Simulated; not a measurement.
# CH4BClO: molecular dynamics, part 2 of 2

The plan is to follow the molecule's vibrations and see whether its bonds hold. The start is relaxed first. Runs: 150 steps of 0.5 fs under a Nosé-Hoover thermostat at 100 K; 150 steps of 0.25 fs at constant energy, with velocities drawn for 700 K. SMILES of the start: CB(O)Cl.

RKS PBE-D4/def2-SVP. The steps go on from the part before.

## Step 9: What the atoms did

The trajectory, every 11 steps (energies from step 0):

```
time (fs)  T (K)  potential energy change (meV/atom)  total energy change (meV/atom)
      0.0    700                                 0.0                            0.00
      2.8    426                                26.6                            0.09
      5.5    337                                35.3                            0.04
      8.2    209                                47.7                            0.09
     11.0    448                                24.4                            0.01
     13.8    314                                37.5                            0.08
     16.5    313                                37.5                            0.03
     19.2    175                                51.0                            0.09
     22.0    440                                25.2                            0.02
     24.8    385                                30.6                            0.08
     27.5    359                                33.0                            0.02
     30.2     96                                58.6                            0.09
     33.0    335                                35.4                            0.03
     35.8    385                                30.6                            0.07
     37.5    483                                21.0                            0.02
```

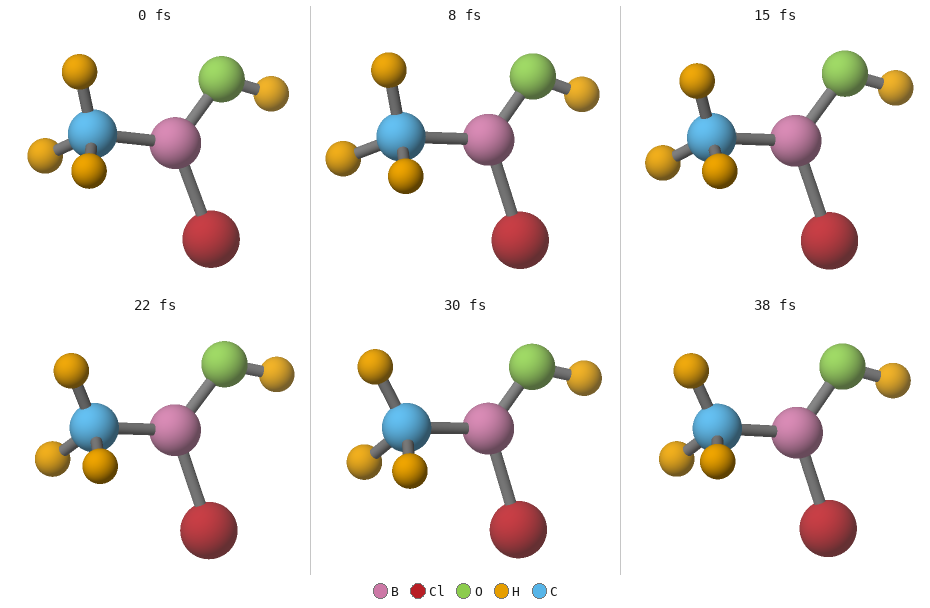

The system at six times, viewed from a chosen angle. Sticks join atoms within a bonding distance in each frame.

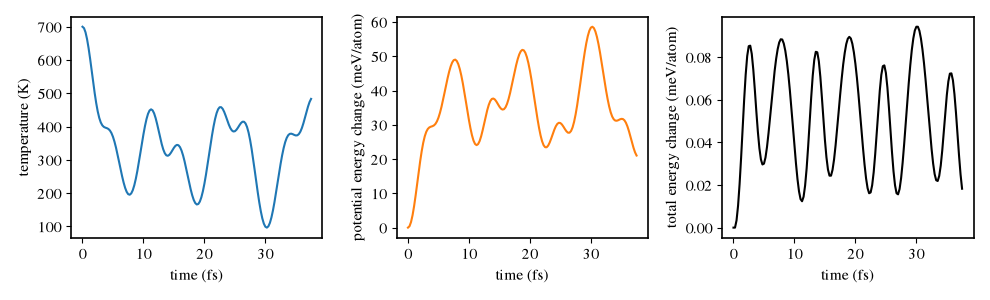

Traces against time; each panel has its own scale.

## Step 10: Positions and forces

Extended XYZ, with forces in eV/Å:

```xyz
8
time_fs=4.8 T=381 dE=0.2480
B     0.029   -0.187   -0.174   -3.306   -0.175    1.199
Cl    0.110   -0.212    1.655    0.340    0.026   -0.472
O     1.106   -0.348   -0.918    1.351   -0.136   -0.400
H     1.876   -0.469   -0.325    0.182    0.014   -0.242
C    -1.462    0.021   -0.797    1.192    0.135    0.547
H    -2.276   -0.692   -0.582    0.305   -0.522    0.432
H    -1.857    0.966   -0.341    0.162    0.031   -0.671
H    -1.351   -0.001   -1.889   -0.225    0.627   -0.393
8
time_fs=9.5 T=321 dE=0.2943
B     0.033   -0.195   -0.181   -2.120   -0.453    0.649
Cl    0.098   -0.209    1.661    0.442    0.004   -0.729
O     1.137   -0.349   -0.945   -0.074    0.069    0.418
H     1.906   -0.461   -0.352    0.204    0.020   -0.151
C    -1.471    0.015   -0.770    0.657   -0.693   -1.313
H    -2.353   -0.694   -0.552    1.379    0.431    0.124
H    -1.788    0.984   -0.344   -0.183    0.344   -0.260
H    -1.382    0.054   -1.922   -0.306    0.279    1.261
8
time_fs=14.0 T=312 dE=0.3014
B    -0.001   -0.210   -0.176    0.753   -0.347   -0.275
Cl    0.089   -0.207    1.663    0.360   -0.090   -0.816
O     1.167   -0.349   -0.965   -1.821    0.220    1.337
H     1.966   -0.449   -0.409   -0.149    0.050   -0.013
C    -1.465    0.005   -0.759    1.958    2.165    0.821
H    -2.231   -0.670   -0.479   -1.105   -1.170    0.649
H    -1.750    1.041   -0.400   -0.055   -0.607    0.208
H    -1.463    0.164   -1.807    0.059   -0.221   -1.911
8
time_fs=18.8 T=166 dE=0.4149
B    -0.023   -0.233   -0.174    2.684    0.033   -0.464
Cl    0.082   -0.205    1.660    0.282   -0.186   -0.771
O     1.174   -0.346   -0.970   -2.487    0.159    1.292
H     2.005   -0.428   -0.468   -0.177    0.001    0.260
C    -1.436    0.019   -0.745   -1.187   -0.502   -1.662
H    -2.195   -0.763   -0.326    0.910    1.217   -0.764
H    -1.731    1.021   -0.410   -0.318    0.299    0.753
H    -1.538    0.212   -1.890    0.292   -1.021    1.356
8
time_fs=23.5 T=432 dE=0.2082
B     0.003   -0.254   -0.181    1.201    0.744   -0.067
Cl    0.077   -0.204    1.652    0.371   -0.259   -0.608
O     1.151   -0.341   -0.958   -1.051   -0.073    0.676
H     2.001   -0.406   -0.480   -0.268   -0.048    0.160
C    -1.420    0.034   -0.751    0.645    1.183    1.078
H    -2.053   -0.694   -0.284   -1.093   -0.939    0.321
H    -1.759    1.013   -0.293    0.235   -0.512   -0.325
H    -1.562    0.078   -1.811   -0.041   -0.096   -1.236
8
time_fs=28.0 T=302 dE=0.3092
B     0.047   -0.261   -0.188   -2.414    1.176    1.233
Cl    0.074   -0.205    1.641    0.545   -0.254   -0.321
O     1.116   -0.338   -0.940    1.646   -0.329   -0.960
H     1.957   -0.395   -0.455    0.149   -0.110    0.105
C    -1.400    0.057   -0.747   -0.174   -2.146    0.075
H    -2.046   -0.724   -0.233    0.239    0.288   -0.432
H    -1.761    0.951   -0.224   -0.142    0.689   -0.474
H    -1.579   -0.082   -1.856    0.151    0.686    0.775
8
time_fs=32.8 T=313 dE=0.3000
B     0.051   -0.246   -0.172   -2.873    1.096    1.201
Cl    0.074   -0.207    1.629    0.609   -0.211    0.188
O     1.100   -0.338   -0.931    2.563   -0.404   -1.036
H     1.929   -0.405   -0.414    0.038   -0.100   -0.158
C    -1.381    0.053   -0.737   -0.883   -1.317    0.616
H    -2.029   -0.733   -0.238    0.214    0.356   -0.217
H    -1.777    0.985   -0.258    0.140   -0.091   -0.696
H    -1.572   -0.119   -1.820    0.192    0.671    0.100
8
time_fs=37.5 T=483 dE=0.1683
B     0.005   -0.210   -0.137    1.146    0.287   -0.895
Cl    0.077   -0.210    1.617    0.528   -0.138    0.951
O     1.114   -0.344   -0.934   -0.302   -0.031    0.579
H     1.920   -0.436   -0.395    0.164   -0.067   -0.004
C    -1.373    0.028   -0.719   -0.972    0.871   -0.646
H    -2.012   -0.713   -0.264   -0.923   -0.615    0.445
H    -1.774    1.023   -0.412    0.075   -0.176    0.161
H    -1.526   -0.027   -1.798    0.285   -0.130   -0.590
```

On run 2: The temperature starts at 700 K and averages 324 K in the second half, where it ranges from 96 to 483 K; a mean near half the start is what vibrations about a minimum give, since they share energy equally between motion and strain. The total energy strays from its start by at most 0.09 meV/atom, 0.3 % of the mean kinetic energy, which is good for a step of 0.25 fs. No bond forms or breaks.

## Step 11: Results

The summary covers parts 1 to 2.

```
                                     quantity                                    value
                      relaxation of the start                  9 moves, 0.726 eV lower
                                run 1: length                      150 steps of 0.5 fs
      run 1: temperature, first and last step                            100 and 116 K
              run 1: temperature, second half              mean 99 K, from 33 to 228 K
         run 1: potential energy, second half   +8 meV/atom from this run's first step
run 1: largest change of the conserved energy                            0.13 meV/atom
                run 1: bonds formed or broken                                        0
                                run 2: length                     150 steps of 0.25 fs
      run 2: temperature, first and last step                            700 and 483 K
              run 2: temperature, second half             mean 324 K, from 96 to 483 K
         run 2: potential energy, second half  +37 meV/atom from this run's first step
    run 2: largest change of the total energy                            0.09 meV/atom
                run 2: bonds formed or broken                                        0
```

In words: Mean temperatures of the second halves: 99 K, 324 K. No bond formed or broke in any run. A run of 38 fs with 8 atoms shows the motion but fixes no equilibrium value. The nuclei move classically, without zero-point motion, which matters most for hydrogen.

Wall-clock times with 8 atoms in the input: PBE-D4/def2-SVP relaxation, 24 s; PBE-D4/def2-SVP dynamics (2 runs), 4 to 4.1 min each. They ran on one thread of Arm Neoverse V2. Launch command: `dft run input.yaml --threads 1 --pin off --max-ram 2048MiB --backend cpu --events-out ev --progress --plain --runs-dir out`. Each time covers all that its run computed. The hosts were shared, so the times are rough. The program was a development build.
